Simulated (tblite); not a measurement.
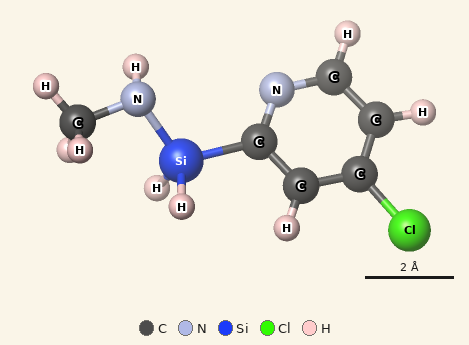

Figure 1. The structure as given in the input (ball-and-stick view, seen at a tilt).

# Geometry relaxation of C$_{6}$H$_{9}$ClN$_{2}$Si (part 1 of 4)

C$_{6}$H$_{9}$ClN$_{2}$Si, SMILES CN[SiH2]c1cc(Cl)ccn1, computed with GFN2-xTB geometry optimisation, gas phase (tblite 0.8.0).

It belongs to a series of runs on one base structure; here: H on C replaced by Cl.

Input:
```
{"job": {"kind": "relax", "xc": "GFN2-xTB", "basis": "xTB"}, "charge": 0, "multiplicity": 1}
C      3.584100     0.474300    -0.367800
N      2.181300     0.958500    -0.294900
Si     1.218500    -0.471800     0.107800
C     -0.586700    -0.103900     0.290900
C     -1.484200    -1.140500     0.002600
C     -2.834900    -0.924000     0.121500
Cl    -3.897200    -2.249600    -0.277200
C     -3.293500     0.304200     0.555800
C     -2.386700     1.311100     0.852200
N     -1.067600     1.071400     0.718600
H      4.276900     1.330100    -0.425600
H      3.717600    -0.126900     0.578400
H      3.616500    -0.165800    -1.239500
H      2.150800     1.703500     0.440500
H      1.704700    -1.059900     1.367400
H      1.319600    -1.528500    -0.909800
H     -1.097800    -2.097500    -0.338300
H     -4.371600     0.432100     0.642900
H     -2.759600     2.292300     1.197400
```

The first line tells a small driver script what to run in tblite; the rest is the geometry in Å.

Machine: 1 CPU thread, shared host.

Launch command:
```bash
OMP_NUM_THREADS=1 python <driver script> task.json out
```

What the program printed:
```
step      E/eV     max force
  0    -803.90534    2.126
  1    -804.07817    0.996
  2    -804.16529    0.763
  3    -804.22191    0.677
  4    -804.25786    0.500
  5    -804.28461    0.383
  6    -804.30897    0.437
  7    -804.33141    0.430
  8    -804.35297    0.390
  9    -804.37032    0.287
 10    -804.38244    0.260
 11    -804.39232    0.294
 12    -804.40293    0.238
 13    -804.41299    0.232
 14    -804.41962    0.172
 15    -804.42404    0.175
 16    -804.42805    0.162
 17    -804.43248    0.157
 18    -804.43659    0.168
 19    -804.43970    0.126
 20    -804.44253    0.155
 21    -804.44597    0.163
 22    -804.44998    0.180
 23    -804.45365    0.150
 24    -804.45656    0.148
 25    -804.45958    0.176
 26    -804.46398    0.195
 27    -804.47071    0.252
 28    -804.47803    0.249
 29    -804.48491    0.175
 30    -804.49047    0.184
 31    -804.49600    0.169
 32    -804.50212    0.202
 33    -804.50770    0.187
 34    -804.51212    0.178
 35    -804.51587    0.168
 36    -804.51956    0.179
 37    -804.52250    0.273
 38    -804.52750    0.167
 39    -804.53342    0.126
 40    -804.53829    0.176
 41    -804.54330    0.213
 42    -804.54749    0.164
 43    -804.55141    0.118
 44    -804.55403    0.100
 45    -804.55634    0.092
 46    -804.55797    0.079
 47    -804.55917    0.088
 48    -804.56032    0.089
 49    -804.56147    0.077
 50    -804.56230    0.062
 51    -804.56295    0.073
 52    -804.56348    0.066
 53    -804.56435    0.057
 54    -804.56499    0.050
 55    -804.56573    0.054
 56    -804.56635    0.061
 57    -804.56713    0.081
 58    -804.56801    0.072
 59    -804.56880    0.067
 60    -804.56933    0.065
 61    -804.56974    0.059
 62    -804.57025    0.054
 63    -804.57093    0.055
 64    -804.57166    0.056
 65    -804.57220    0.049
 66    -804.57253    0.039
 67    -804.57277    0.035
 68    -804.57304    0.032
 69    -804.57332    0.035
 70    -804.57354    0.031
 71    -804.57371    0.026
 72    -804.57385    0.028
 73    -804.57401    0.027
 74    -804.57413    0.021
 75    -804.57419    0.013
 76    -804.57423    0.016
 77    -804.57429    0.022
 78    -804.57440    0.025
 79    -804.57455    0.028
 80    -804.57472    0.028
 81    -804.57484    0.021
 82    -804.57492    0.021
 83    -804.57500    0.023
 84    -804.57510    0.022
 85    -804.57519    0.024
 86    -804.57527    0.020
 87    -804.57534    0.022
 88    -804.57544    0.022
 89    -804.57556    0.033
 90    -804.57570    0.039
 91    -804.57585    0.036
 92    -804.57602    0.033
 93    -804.57621    0.035
 94    -804.57645    0.037
 95    -804.57675    0.041
 96    -804.57708    0.046
 97    -804.57736    0.039
 98    -804.57752    0.030
 99    -804.57760    0.030
100    -804.57766    0.016
101    -804.57771    0.017
102    -804.57775    0.011
103    -804.57777    0.010
```

Trajectory as extended XYZ (Å, eV, eV/Å), 43 of the 104 frames kept, from step=0 to step=103:
```
19
Properties=species:S:1:pos:R:3:forces:R:3 step=0 energy=-803.90534
C     3.5841    0.4743   -0.3678   -0.8570   0.2760   1.1360
N     2.1813    0.9585   -0.2949    0.1160  -0.4080   1.0500
Si    1.2185   -0.4718    0.1078    0.6090   0.8460  -0.0920
C    -0.5867   -0.1039    0.2909   -2.0020   0.6360   0.3300
C    -1.4842   -1.1405    0.0026    0.7630  -0.1220  -0.2020
C    -2.8349   -0.9240    0.1215    0.1460  -0.4180  -0.0480
Cl   -3.8972   -2.2496   -0.2772   -0.0630   0.3630   0.1250
C    -3.2935    0.3042    0.5558   -1.0460   0.1290   0.0470
C    -2.3867    1.3111    0.8522    0.9150  -0.8860  -0.2820
N    -1.0676    1.0714    0.7186   -0.2300   0.5660   0.1070
H     4.2769    1.3301   -0.4256   -0.2440  -0.5860  -0.0400
H     3.7176   -0.1269    0.5784    0.8520   0.5130  -1.0970
H     3.6165   -0.1658   -1.2395    0.4400   0.0010   0.0360
H     2.1508    1.7035    0.4405   -0.2670  -0.7800  -0.9920
H     1.7047   -1.0599    1.3674   -0.0700  -0.1180   0.1000
H     1.3196   -1.5285   -0.9098    0.1320   0.2130  -0.0810
H    -1.0978   -2.0975   -0.3383   -0.1420   0.2270   0.0980
H    -4.3716    0.4321    0.6429    0.2750   0.2000   0.0410
H    -2.7596    2.2923    1.1974    0.6730  -0.6500  -0.2360
19
Properties=species:S:1:pos:R:3:forces:R:3 step=2 energy=-804.16529
C     3.5597    0.4815   -0.3433    0.0630  -0.0160  -0.3380
N     2.1845    0.9403   -0.2655   -0.0750  -0.3990  -0.0140
Si    1.2235   -0.4460    0.1079   -0.6120  -0.0840   0.2250
C    -0.6269   -0.0869    0.2987    0.3850   0.1230  -0.0200
C    -1.4743   -1.1420   -0.0025   -0.1850   0.2170   0.0350
C    -2.8318   -0.9309    0.1225   -0.0880  -0.1260   0.0040
Cl   -3.9003   -2.2377   -0.2730   -0.1400   0.1380   0.0590
C    -3.3096    0.2983    0.5532    0.0400  -0.1900  -0.0640
C    -2.3734    1.2870    0.8454   -0.3350  -0.1260  -0.0150
N    -1.0731    1.0924    0.7226    0.0400   0.0850  -0.0220
H     4.2677    1.3105   -0.4263   -0.1570  -0.1450   0.0010
H     3.7505   -0.1130    0.5468    0.7580  -0.0770  -0.0470
H     3.6316   -0.1612   -1.2316    0.2120   0.2070   0.3230
H     2.1398    1.6845    0.4124   -0.3040   0.2630  -0.0500
H     1.7015   -1.0639    1.3701   -0.1370  -0.0520  -0.0330
H     1.3248   -1.5184   -0.9118    0.1090   0.3780   0.0410
H    -1.0994   -2.0928   -0.3362    0.0960   0.0060  -0.0010
H    -4.3710    0.4413    0.6454   -0.0830   0.1960   0.0560
H    -2.7335    2.2663    1.1880    0.4120  -0.3970  -0.1390
19
Properties=species:S:1:pos:R:3:forces:R:3 step=5 energy=-804.28461
C     3.5561    0.4795   -0.3426    0.2010  -0.0470   0.1360
N     2.1769    0.9034   -0.2439    0.0570   0.0120   0.0850
Si    1.1855   -0.4479    0.1315    0.3240  -0.1710   0.1120
C    -0.6291   -0.0693    0.2998   -0.1170  -0.1720  -0.0790
C    -1.4793   -1.1273   -0.0031   -0.0150  -0.0950  -0.0100
C    -2.8385   -0.9444    0.1228   -0.1020   0.0120  -0.0310
Cl   -3.9205   -2.2238   -0.2663   -0.1740  -0.1420  -0.0220
C    -3.3205    0.2804    0.5480   -0.0700   0.0890   0.0580
C    -2.3828    1.2572    0.8369    0.0780   0.0930  -0.0080
N    -1.0775    1.1043    0.7206   -0.0270  -0.1950  -0.0690
H     4.2520    1.3010   -0.4299   -0.0060   0.3700  -0.0790
H     3.8443   -0.1132    0.5249    0.2580  -0.0820   0.1150
H     3.6603   -0.1500   -1.2135    0.0260  -0.1520  -0.2450
H     2.1020    1.6946    0.3830   -0.1610   0.0500  -0.1680
H     1.6826   -1.0736    1.3706   -0.1630  -0.1510   0.1430
H     1.3374   -1.4740   -0.9105    0.0190   0.1470  -0.0890
H    -1.0921   -2.0813   -0.3327    0.0410   0.1560   0.0370
H    -4.3773    0.4644    0.6520    0.0000   0.0140   0.0070
H    -2.6891    2.2293    1.1753   -0.1710   0.2650   0.1070
19
Properties=species:S:1:pos:R:3:forces:R:3 step=7 energy=-804.33141
C     3.5742    0.4739   -0.3368    0.0890   0.1060   0.0700
N     2.1784    0.8841   -0.2292    0.3470  -0.0920   0.2080
Si    1.1854   -0.4649    0.1537    0.3110   0.1730  -0.0440
C    -0.6305   -0.0759    0.2931   -0.1930  -0.1070   0.0240
C    -1.4886   -1.1251   -0.0031   -0.0850  -0.1890  -0.0590
C    -2.8500   -0.9497    0.1205   -0.1420   0.0920   0.0020
Cl   -3.9451   -2.2281   -0.2646   -0.0360  -0.0490   0.0030
C    -3.3289    0.2771    0.5494    0.0280   0.1380   0.0330
C    -2.3852    1.2524    0.8331    0.0450   0.1450   0.0250
N    -1.0814    1.0942    0.7139    0.0240   0.0300   0.0010
H     4.2427    1.3263   -0.4380   -0.1160   0.0980  -0.0530
H     3.9137   -0.1206    0.5247   -0.0390   0.1520  -0.1110
H     3.6767   -0.1542   -1.2210   -0.0170   0.0500   0.0280
H     2.0694    1.7074    0.3569    0.0160  -0.1570  -0.2440
H     1.6594   -1.0917    1.3834   -0.0830  -0.2610   0.3320
H     1.3459   -1.4389   -0.9176    0.0330  -0.0950  -0.2190
H    -1.0838   -2.0656   -0.3289    0.0120  -0.1040  -0.0450
H    -4.3817    0.4775    0.6561   -0.0260  -0.0430   0.0040
H    -2.6803    2.2311    1.1772   -0.1670   0.1120   0.0460
19
Properties=species:S:1:pos:R:3:forces:R:3 step=10 energy=-804.38244
C     3.6083    0.4796   -0.3305    0.0060   0.0990  -0.0800
N     2.2126    0.8505   -0.1948   -0.0580  -0.1310   0.0770
Si    1.2035   -0.4780    0.1770   -0.1960  -0.1690   0.0270
C    -0.6418   -0.0935    0.2894    0.0890   0.0160   0.0670
C    -1.5100   -1.1375   -0.0079   -0.0080   0.0280  -0.0020
C    -2.8744   -0.9470    0.1177    0.1120   0.0120  -0.0020
Cl   -3.9754   -2.2343   -0.2609    0.0500   0.1440   0.0510
C    -3.3353    0.2877    0.5531    0.0070   0.0180  -0.0370
C    -2.3856    1.2630    0.8320   -0.0010  -0.0160  -0.0040
N    -1.0830    1.0848    0.7061   -0.0270   0.0630   0.0360
H     4.2232    1.3659   -0.4533    0.0710   0.0200  -0.0420
H     3.9870   -0.1105    0.5151   -0.0330   0.1930  -0.0420
H     3.6941   -0.1490   -1.2217    0.0600   0.1400   0.1100
H     2.0399    1.7110    0.3050    0.2050   0.0040  -0.0710
H     1.6210   -1.1404    1.4300   -0.1260  -0.1050  -0.0040
H     1.3596   -1.4086   -0.9468    0.0300  -0.0590  -0.0060
H    -1.0765   -2.0656   -0.3315   -0.1690  -0.1820  -0.0550
H    -4.3890    0.4877    0.6617    0.0030  -0.0130   0.0190
H    -2.6884    2.2435    1.1832   -0.0130  -0.0640  -0.0410
19
Properties=species:S:1:pos:R:3:forces:R:3 step=12 energy=-804.40293
C     3.6221    0.4924   -0.3313   -0.0420   0.0270   0.0070
N     2.2258    0.8229   -0.1689   -0.2330   0.0120   0.0160
Si    1.1995   -0.4943    0.1889   -0.0530  -0.2270   0.0460
C    -0.6463   -0.0982    0.2947    0.0900  -0.0330  -0.0130
C    -1.5163   -1.1433   -0.0115    0.0750   0.0720   0.0380
C    -2.8794   -0.9428    0.1170    0.1480  -0.0170  -0.0210
Cl   -3.9850   -2.2244   -0.2547    0.0030   0.0960   0.0290
C    -3.3373    0.2935    0.5514   -0.0280  -0.0240  -0.0150
C    -2.3866    1.2660    0.8309    0.0320  -0.0550  -0.0350
N    -1.0833    1.0856    0.7054   -0.0510  -0.0820   0.0280
H     4.2189    1.3847   -0.4642    0.0980   0.1470  -0.0480
H     4.0187   -0.0870    0.5044    0.0760   0.0830   0.1470
H     3.7081   -0.1346   -1.2131    0.0950  -0.0250  -0.1550
H     2.0438    1.7097    0.2719    0.1220   0.0540   0.0140
H     1.5921   -1.1735    1.4530   -0.1460  -0.0380  -0.1630
H     1.3688   -1.4008   -0.9619   -0.0080  -0.0310   0.1200
H    -1.0887   -2.0805   -0.3371   -0.2250   0.0250   0.0180
H    -4.3921    0.4913    0.6659    0.0480  -0.0100   0.0050
H    -2.6926    2.2426    1.1821   -0.0030   0.0250  -0.0190
19
Properties=species:S:1:pos:R:3:forces:R:3 step=15 energy=-804.42404
C     3.6320    0.5084   -0.3330    0.0130  -0.0300  -0.0030
N     2.2246    0.7962   -0.1413    0.0850   0.0600  -0.0670
Si    1.1954   -0.5262    0.2027    0.1150   0.1240  -0.0450
C    -0.6430   -0.1058    0.2992    0.0060  -0.0160  -0.0220
C    -1.5162   -1.1448   -0.0121   -0.0370   0.0010   0.0120
C    -2.8755   -0.9366    0.1155   -0.0500   0.0140   0.0100
Cl   -3.9941   -2.2052   -0.2459   -0.0230  -0.0130  -0.0130
C    -3.3384    0.2969    0.5481    0.0090   0.0040   0.0150
C    -2.3867    1.2659    0.8273    0.0410   0.0030   0.0040
N    -1.0844    1.0779    0.7081    0.0470  -0.0330   0.0240
H     4.2180    1.4153   -0.4797   -0.1410  -0.0120  -0.0040
H     4.0563   -0.0504    0.5069    0.0390   0.0870   0.0400
H     3.7321   -0.1199   -1.2174    0.0500   0.0090  -0.0290
H     2.0582    1.7117    0.2405   -0.0880  -0.0020   0.0850
H     1.5472   -1.2154    1.4623   -0.0640  -0.0990  -0.0600
H     1.3770   -1.4007   -0.9654   -0.0190  -0.1110   0.0880
H    -1.1243   -2.0944   -0.3413   -0.0540   0.0310   0.0160
H    -4.3915    0.4930    0.6703    0.0130  -0.0110  -0.0170
H    -2.6966    2.2432    1.1780    0.0610  -0.0050  -0.0350
19
Properties=species:S:1:pos:R:3:forces:R:3 step=17 energy=-804.43248
C     3.6349    0.5109   -0.3344    0.0600   0.0330  -0.0330
N     2.2268    0.7967   -0.1411    0.1000   0.0240  -0.0620
Si    1.2034   -0.5290    0.2025   -0.0680   0.1150  -0.0440
C    -0.6385   -0.1107    0.2981    0.0000   0.0180   0.0190
C    -1.5175   -1.1436   -0.0102   -0.0790  -0.0250  -0.0220
C    -2.8757   -0.9336    0.1157   -0.0820   0.0110   0.0320
Cl   -3.9978   -2.1994   -0.2442   -0.0170  -0.0260  -0.0170
C    -3.3370    0.2986    0.5484    0.0190   0.0310   0.0090
C    -2.3828    1.2652    0.8261    0.0320   0.0140   0.0360
N    -1.0811    1.0708    0.7118    0.0710   0.0590  -0.0030
H     4.2077    1.4259   -0.4852   -0.1020  -0.0200  -0.0150
H     4.0681   -0.0306    0.5156   -0.0050   0.0670  -0.0750
H     3.7444   -0.1157   -1.2246    0.0110   0.0510   0.1480
H     2.0584    1.7127    0.2420   -0.0750  -0.0580   0.0650
H     1.5267   -1.2361    1.4548    0.0000  -0.0930   0.0130
H     1.3767   -1.4136   -0.9550    0.0090  -0.1150   0.0200
H    -1.1443   -2.0956   -0.3408    0.0700  -0.0800  -0.0280
H    -4.3892    0.4916    0.6698   -0.0360   0.0270  -0.0090
H    -2.6933    2.2447    1.1735    0.0930  -0.0340  -0.0340
19
Properties=species:S:1:pos:R:3:forces:R:3 step=20 energy=-804.44253
C     3.6464    0.5227   -0.3356   -0.0330   0.0930   0.0260
N     2.2373    0.7907   -0.1382   -0.1090  -0.0480   0.0030
Si    1.2058   -0.5302    0.2026   -0.0540  -0.1260  -0.0070
C    -0.6379   -0.1178    0.2983   -0.0370  -0.0360  -0.0240
C    -1.5268   -1.1461   -0.0111    0.0160  -0.0270  -0.0080
C    -2.8843   -0.9298    0.1188    0.0160  -0.0180   0.0080
Cl   -4.0097   -2.1926   -0.2425   -0.0200  -0.0090  -0.0090
C    -3.3363    0.3055    0.5503    0.0010   0.0090   0.0140
C    -2.3730    1.2638    0.8271    0.0020   0.0100   0.0080
N    -1.0713    1.0664    0.7145   -0.0140  -0.0250  -0.0460
H     4.1850    1.4491   -0.4990    0.0690   0.1290  -0.0500
H     4.0989    0.0065    0.5164   -0.0030   0.0070  -0.0090
H     3.7671   -0.1051   -1.2184   -0.0090  -0.0410   0.0590
H     2.0485    1.7059    0.2408   -0.0080  -0.0810   0.0460
H     1.4915   -1.2799    1.4491    0.0330   0.0380  -0.0580
H     1.3804   -1.4372   -0.9414    0.0110  -0.0370   0.0200
H    -1.1643   -2.1048   -0.3433    0.0760   0.0160  -0.0030
H    -4.3900    0.4972    0.6697    0.0140   0.0760   0.0020
H    -2.6771    2.2449    1.1647    0.0500   0.0700   0.0260
```

Timing: the GFN2-xTB geometry optimisation behind this (19 atoms in its input) took 1.9 s of wall time on one thread of Arm Neoverse N1, with a peak memory of 0.18 GiB. The machine was shared with other jobs.
